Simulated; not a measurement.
Nudged elastic band of Si₂NH₈OF (part 2 of 2)

The same run, continued: Si₂NH₈OF; RKS PBE0/def2-SVP. It belongs to a series of runs on one base structure; here: band between the two ends.

Geometry of the input (Å):
```
Si -0.1290  0.1976  -0.0438
H  -0.1228  0.2546  1.4725
Si 2.0942  0.1081  -0.8013
H  2.4691  -1.2857  -1.1894
H  2.2920  0.9948  -1.9935
H  3.0293  0.5658  0.2750
N  -0.8702  1.6484  -0.5755
H  -1.7888  1.9103  -0.2330
H  -0.7353  1.9617  -1.5303
O  -0.9770  -1.1668  -0.4962
H  -0.5824  -1.9782  -0.1500
F  0.9001  -2.0970  1.5063
H  0.5866  -1.3113  1.8963
```

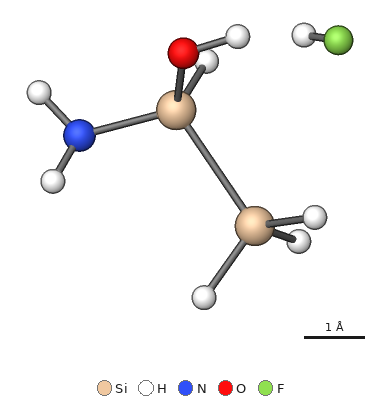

The input geometry (ball-and-stick view, seen on its broad side).

**Log, continued**
```
NEB iter  36: max|band force component| = 4.411e-2 eV/Å  barrier→ = 1.0399 eV  barrier← = 2.2028 eV  CI = image 2  Δτ_max = 0.0125 Å  (106 SCF iters)
the calculation of the forces begins
reference -22119.17964520 eV, -812.8648590427 hartree; 30, 30 occupied and 88, 88 virtual orbitals, 1225 factors
1232 factors; integrals over basis functions are off by at most 5.8e-4 eV
mean field evaluation 1312: about -22116.9672 eV, gradient 9.3e-2 eV
mean field -22116.97967008 eV, -812.7840114482 hartree, gradient 2.2e-5 eV, S^2 0.000000; 1 other end points of the search recorded, 0 dependent functions left out
the calculation of the forces begins
reference -22116.97969850 eV, -812.7840124926 hartree; 30, 30 occupied and 88, 88 virtual orbitals, 1232 factors
NEB iter  37: max|band force component| = 2.855e-2 eV/Å  barrier→ = 1.0399 eV  barrier← = 2.2028 eV  CI = image 2  Δτ_max = 0.0000 Å  (236 SCF iters)
```

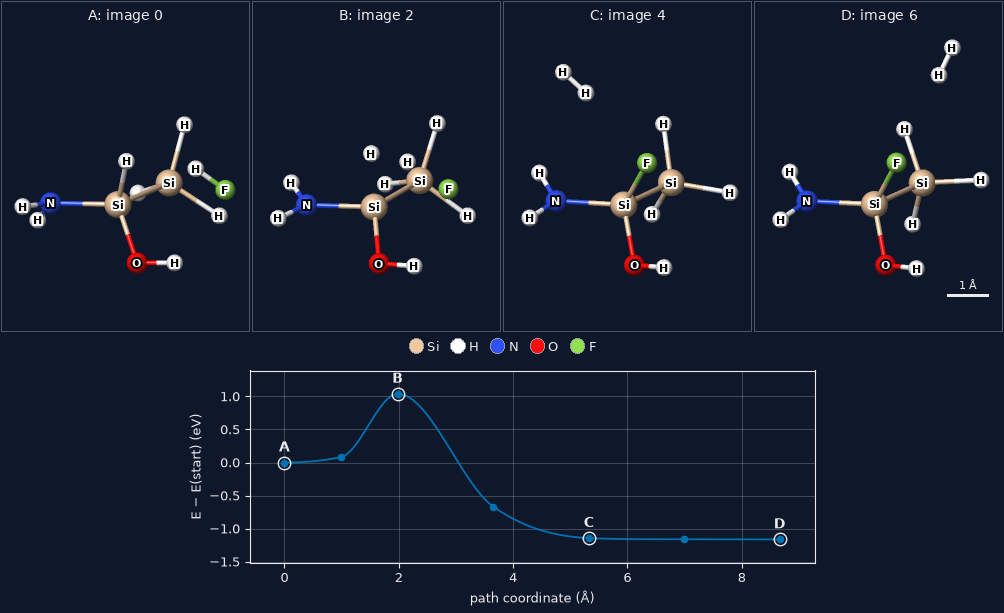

Images of the last band (counted from 0; ball-and-stick, seen at a tilt) above the energy along the path; the line is a cubic interpolation that uses the forces. The highest image is number 2, 1.040 eV above the start and 2.203 eV above the end (the climbing image); the end lies 1.163 eV below the start. The path is 8.67 Å long. The band converged in 37 iterations.

```
Total energy: -22116.97969850 eV, -812.7840124926 hartree
Atom 0 at    -0.022895    -0.117099    -0.091061 Å, force    -0.000363     0.000004    -0.000049 eV/Å
Atom 1 at    -0.092177     0.267608     1.625121 Å, force    -0.000014    -0.000140    -0.000205 eV/Å
Atom 2 at     2.171255     0.040739    -0.861521 Å, force    -0.000010    -0.000080     0.000048 eV/Å
Atom 3 at     2.583629    -1.293774    -1.385713 Å, force    -0.000048     0.000009    -0.000063 eV/Å
Atom 4 at     2.326851     1.064555    -1.943732 Å, force    -0.000000     0.000073    -0.000054 eV/Å
Atom 5 at     3.059827     0.424212     0.277232 Å, force     0.000004    -0.000068    -0.000005 eV/Å
Atom 6 at    -0.841185     1.308951    -0.571702 Å, force     0.000614     0.000131    -0.000205 eV/Å
Atom 7 at    -1.836556     1.448773    -0.437786 Å, force    -0.000190    -0.000020     0.000207 eV/Å
Atom 8 at    -0.350600     2.164140    -0.800110 Å, force    -0.000183     0.000152     0.000044 eV/Å
Atom 9 at    -1.161186    -1.278126    -0.396918 Å, force     0.000277    -0.000164     0.000129 eV/Å
Atom 10 at    -0.892001    -2.119707    -0.008312 Å, force    -0.000201    -0.000028    -0.000163 eV/Å
Atom 11 at     0.869553    -1.564793     1.085215 Å, force     0.000362    -0.000162     0.000260 eV/Å
Atom 12 at     0.351489    -0.543079     1.646388 Å, force    -0.000248     0.000292     0.000054 eV/Å
Dipole moment:    -0.176418     0.408247     0.066005 e Å
this run last wrote the band of iteration 37 to [file]
```

**The last band as extended XYZ (Å, eV, eV/Å)**
```
13
Properties=species:S:1:pos:R:3:forces:R:3 image=0 energy=-22118.01959
Si   -0.1290    0.1976   -0.0438    0.0099  -0.0228  -0.0032
H    -0.1228    0.2546    1.4725   -0.0095   0.0212   0.0016
Si    2.0942    0.1081   -0.8013    0.0200   0.0130  -0.0009
H     2.4691   -1.2857   -1.1894   -0.0011   0.0019   0.0019
H     2.2920    0.9948   -1.9935   -0.0056  -0.0040   0.0001
H     3.0293    0.5658    0.2750   -0.0085   0.0041  -0.0062
N    -0.8702    1.6484   -0.5755    0.0074  -0.0005   0.0034
H    -1.7888    1.9103   -0.2330    0.0054   0.0032  -0.0020
H    -0.7353    1.9617   -1.5303   -0.0025  -0.0062   0.0091
O    -0.9770   -1.1668   -0.4962    0.0043  -0.0210   0.0116
H    -0.5824   -1.9782   -0.1500   -0.0173   0.0154  -0.0163
F     0.9001   -2.0970    1.5063   -0.0041   0.0072  -0.0047
H     0.5866   -1.3113    1.8963    0.0017  -0.0114   0.0055
13
Properties=species:S:1:pos:R:3:forces:R:3 image=1 energy=-22117.93541
Si   -0.1352    0.1178   -0.0770   -0.0375   0.0627  -0.0041
H    -0.0794    0.2331    1.4565   -0.0027  -0.0018  -0.0516
Si    2.1004    0.0709   -0.8258   -0.0215   0.0006   0.0066
H     2.4723   -1.2839   -1.3339   -0.0310   0.0013   0.0136
H     2.3107    1.0623   -1.9299   -0.0067   0.0035   0.0011
H     3.0239    0.4318    0.2953   -0.0060   0.0000   0.0052
N    -0.9512    1.4543   -0.7574   -0.0025   0.0335  -0.0193
H    -1.9214    1.6370   -0.5284   -0.0200   0.0566  -0.0305
H    -0.4438    2.2938   -1.0051   -0.0434   0.0308  -0.0596
O    -1.0527   -1.2261   -0.4168    0.0214   0.0116  -0.0082
H    -0.7394   -2.0292    0.0159    0.0437   0.0289   0.0083
F     0.9799   -1.8870    1.4758    0.0110  -0.0785   0.1114
H     0.6020   -1.0723    1.7676    0.0952  -0.1492   0.0270
13
Properties=species:S:1:pos:R:3:forces:R:3 image=2 energy=-22116.97967
Si   -0.0229   -0.1171   -0.0911   -0.0004   0.0000   0.0000
H    -0.0922    0.2676    1.6251    0.0000  -0.0001  -0.0002
Si    2.1713    0.0407   -0.8615    0.0000  -0.0001   0.0000
H     2.5836   -1.2938   -1.3857    0.0000   0.0000  -0.0001
H     2.3269    1.0646   -1.9437    0.0000   0.0001  -0.0001
H     3.0598    0.4242    0.2772    0.0000  -0.0001   0.0000
N    -0.8412    1.3090   -0.5717    0.0006   0.0001  -0.0002
H    -1.8366    1.4488   -0.4378   -0.0002   0.0000   0.0002
H    -0.3506    2.1641   -0.8001   -0.0002   0.0002   0.0000
O    -1.1612   -1.2781   -0.3969    0.0003  -0.0002   0.0001
H    -0.8920   -2.1197   -0.0083   -0.0002   0.0000  -0.0002
F     0.8696   -1.5648    1.0852    0.0004  -0.0002   0.0003
H     0.3515   -0.5431    1.6464   -0.0002   0.0003   0.0001
13
Properties=species:S:1:pos:R:3:forces:R:3 image=3 energy=-22118.68638
Si    0.0555   -0.3652   -0.3643    0.0338  -0.1044  -0.1115
H    -0.1754    0.6509    2.3347   -0.0382   0.1650   0.2868
Si    2.2408   -0.0416   -1.1010    0.0288  -0.0265  -0.0956
H     2.7830   -1.3413   -1.5906    0.0925  -0.0129  -0.0716
H     2.3984    1.0224   -2.1364    0.0234  -0.0162  -0.0845
H     3.0154    0.3676    0.1159   -0.0217  -0.0007  -0.0660
N    -0.7138    1.1545   -0.3358    0.0412  -0.0767   0.0856
H    -1.7158    1.2796   -0.2363    0.0387  -0.0878   0.0685
H    -0.2272    2.0269   -0.5049    0.0353  -0.0670   0.1033
O    -1.1306   -1.3917   -0.9026    0.0218  -0.0611  -0.1993
H    -1.0706   -2.2276   -0.4246   -0.0576  -0.0538  -0.1565
F     0.5526   -1.2991    0.9252   -0.1191   0.1215  -0.0533
H     0.1537   -0.0328    2.3579   -0.0790   0.2205   0.2943
13
Properties=species:S:1:pos:R:3:forces:R:3 image=4 energy=-22119.16237
Si    0.0508   -0.3625   -0.4600    0.0050   0.0044   0.0003
H     0.0085    0.6393    3.3578    0.0033   0.0056   0.0353
Si    2.2230   -0.0982   -1.2864   -0.0025  -0.0026  -0.0006
H     2.8086   -1.4268   -1.6428    0.0064  -0.0066   0.0028
H     2.2462    0.7831   -2.4933   -0.0048  -0.0115  -0.0135
H     3.0797    0.5255   -0.2286    0.0035   0.0074  -0.0138
N    -0.6935    1.1473   -0.2328   -0.0055  -0.0063   0.0055
H    -1.6958    1.2293   -0.1034    0.0009  -0.0012  -0.0008
H    -0.1906    1.9673    0.0811    0.0026  -0.0036   0.0135
O    -1.0031   -1.2521   -1.3770    0.0069  -0.0074  -0.0231
H    -0.9901   -2.2000   -1.2132    0.0018   0.0005  -0.0214
F     0.2535   -1.2483    0.9104   -0.0113   0.0095  -0.0001
H     0.0689    0.0987    2.8254   -0.0062   0.0117   0.0158
13
Properties=species:S:1:pos:R:3:forces:R:3 image=5 energy=-22119.17961
Si   -0.1023   -0.2468   -0.5407    0.0029   0.0016   0.0054
H     0.8428   -0.0228    3.7367   -0.0006  -0.0017   0.0021
Si    2.1406   -0.0416   -1.1676    0.0011  -0.0018  -0.0023
H     2.8192   -1.3738   -1.1296   -0.0001   0.0007   0.0003
H     2.2496    0.5136   -2.5513    0.0005  -0.0008  -0.0007
H     2.8572    0.8795   -0.2301   -0.0022   0.0006   0.0000
N    -0.8444    1.2781   -0.4327   -0.0020   0.0003  -0.0016
H    -1.8535    1.3749   -0.4559   -0.0002   0.0008  -0.0003
H    -0.3829    2.0838   -0.0304    0.0004   0.0000  -0.0002
O    -1.0495   -1.1332   -1.5700   -0.0020   0.0007  -0.0043
H    -1.0339   -2.0863   -1.4430    0.0013  -0.0011   0.0019
F    -0.0779   -1.0915    0.8680   -0.0005   0.0005  -0.0005
H     0.6010   -0.3314    3.0838    0.0014   0.0001   0.0002
13
Properties=species:S:1:pos:R:3:forces:R:3 image=6 energy=-22119.18243
Si   -0.2084   -0.0892   -0.5366    0.0064   0.0159  -0.0093
H     1.4148   -0.8831    3.6608    0.0009  -0.0002  -0.0021
Si    2.0809    0.0551   -0.9890    0.0001  -0.0040  -0.0058
H     2.7625   -1.2356   -0.6630   -0.0001   0.0044  -0.0016
H     2.3078    0.3686   -2.4333    0.0023  -0.0034   0.0036
H     2.7043    1.1398   -0.1668   -0.0044  -0.0009   0.0019
N    -0.9614    1.4188   -0.7512   -0.0014  -0.0012   0.0041
H    -1.9649    1.4940   -0.8752    0.0045   0.0043  -0.0009
H    -0.5351    2.2885   -0.4584   -0.0040   0.0069  -0.0007
O    -1.0560   -1.1517   -1.4827    0.0018  -0.0138   0.0003
H    -1.0534   -2.0674   -1.1889   -0.0039  -0.0015  -0.0055
F    -0.3108   -0.6886    0.9888   -0.0033  -0.0065   0.0151
H     0.9857   -0.8469    3.0326    0.0011   0.0002   0.0009
```

**Key numbers**

- outcome: converged
- highest image above the start: 1.040 eV
- highest image above the end: 2.203 eV
- hardware: 4 threads of Arm Neoverse V1, 24 GiB of memory available, shared host
- wall time: 5.2 min (CPU time 19 min)
- peak memory: 0.32 GiB

**Notes**

Whether the highest image is a saddle point, and of what order, was not checked.
